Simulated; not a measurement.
## Single-point calculation, with input and output: ZrO2

System: ZrO2 (slab, 3 atoms in the cell).
Method: DFT, PBE, dispersion d3bj, plane waves, PAW, PAW set soft_1.

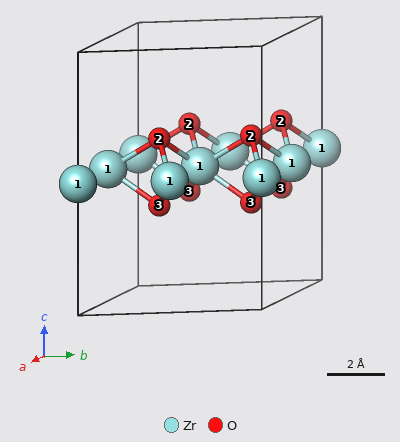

*The input geometry (ball-and-stick view of the 2 × 2 repeat of the cell, with the vacuum cut short, seen slightly off an axis; atoms are numbered from 1 in the order of the input). An atom can appear more than once, as a periodic image.*

Input file
```yaml
crystal:
  lattice:
    - [3.29, 0.0, 0.0]
    - [-1.645, 2.8492235785, 0.0]
    - [0.0, 0.0, 32.0]
  atoms:
    - { symbol: Zr, position: [0.0, 0.0, 0.5] }
    - { symbol: O, position: [0.3333333333, 0.6666666667, 0.53721875] }
    - { symbol: O, position: [0.3333333333, 0.6666666667, 0.46278125] }
  periodic: [true, true, false]
basis:
  ecutwfc: 420
kpoints:
  mp_grid: { grid: [12, 12, 1] }
hamiltonian:
  xc: pbe
  pseudopotentials: { kind: paw, paw: { folder: soft_1 } }
  dispersion: d3bj
scf:
  occupations: { method: gaussian, width: 0.02 }
  mixing_beta: 60
  max_iter: 80
output:
  forces: true
  eigenvalues: true
  stress: true
```

Run as:
```bash
dft run input.yaml --threads 1 --pin off --max-ram 3072MiB --backend cpu --events-out ev --progress --plain --runs-dir out
```

The program's output
```
Error: YAML parse error: error: line 21 column 3: unknown field `mixing_beta`, expected one of max_iter, algorithm, n_extra_bands, self_checks, convergence, lower_state_search, omitted_lower_state_checks, lower_solution_reach, mixing, occupations, eigensolver, initial_density, exx
  --> <input>:21:3
   |
19 | scf:
20 |   occupations: { method: gaussian, width: 0.02 }
21 |   mixing_beta: 60
   |   ^ unknown field `mixing_beta`, expected one of max_iter, algorithm, n_extra_bands, self_checks, convergence, lower_state_search, omitted_lower_state_checks, lower_solution_reach, mixing, occupations, eigensolver, initial_density, exx
22 |   max_iter: 80
23 | output:
   |
```

Outcome

| quantity | value |
| --- | --- |
| outcome | refused by the program |
| hardware | 1 thread of Arm Neoverse V2, 24 GiB of memory available, shared host |

A setting was made wrong on purpose: a keyword of another program (`scf.mixing_beta`). The program refused the input: “YAML parse error: error: line 21 column 3: unknown field `mixing_beta`, expected one of max_iter, algorithm, n_extra_bands, self_checks, convergence, lower_state_search, omitted_lower_state_checks, lower_solution_reach, mixing, occupations, eigensolver, initial_density, exx --> <input>:21:3 | 19 | scf: 20 | …”

The run behind this (3 atoms in its input) lasted 0.03 s of wall time on one thread of Arm Neoverse V2. The machine was shared, so the time is rough. The program was a development build.
